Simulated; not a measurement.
# The potential across Ta(310)

A slab of Ta(310) between vacuum on both sides (PBE, 20 × 12 k-points in the plane). The curve is the electrostatic potential energy of an electron, averaged over planes parallel to the surface; zero is the Fermi level.

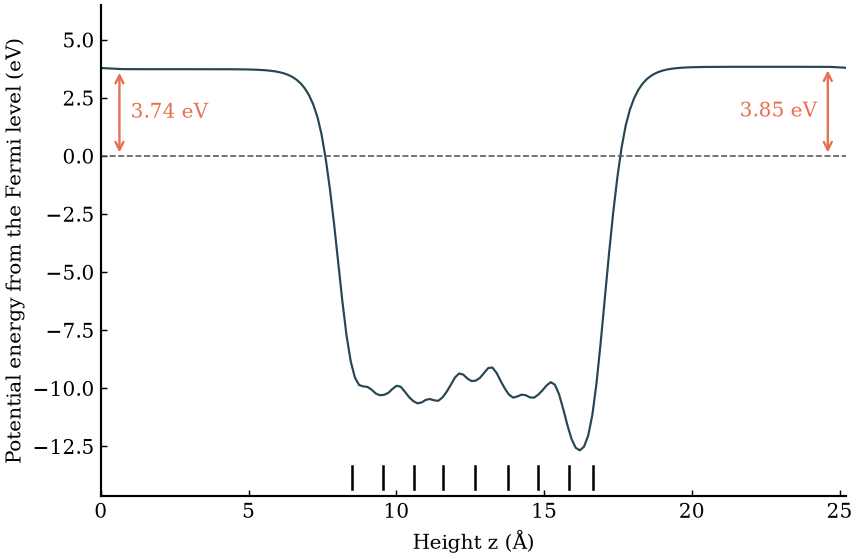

Away from the slab the potential is flat, and its height above the Fermi level is the work function: 3.85 eV on the upper face and 3.74 eV on the lower one. The difference of 0.11 eV is the step that the slab's dipole makes between its two sides. The ticks at the foot mark the nine atomic layers, 8.2 Å from the first to the last. Near the lower face the layers keep the bulk's spacing, near the upper one they are relaxed. Near the atoms the curve depends on how their cores are smoothed; only its flat parts count here.

Unless a measurement is named, the values are calculated.

Measured cost: 2.9 min on 4 threads of Arm Neoverse V2, shared host (SCF and DOS, PBE, Ta, 9 atoms, k-mesh 20×12×1, cutoff 420 eV).
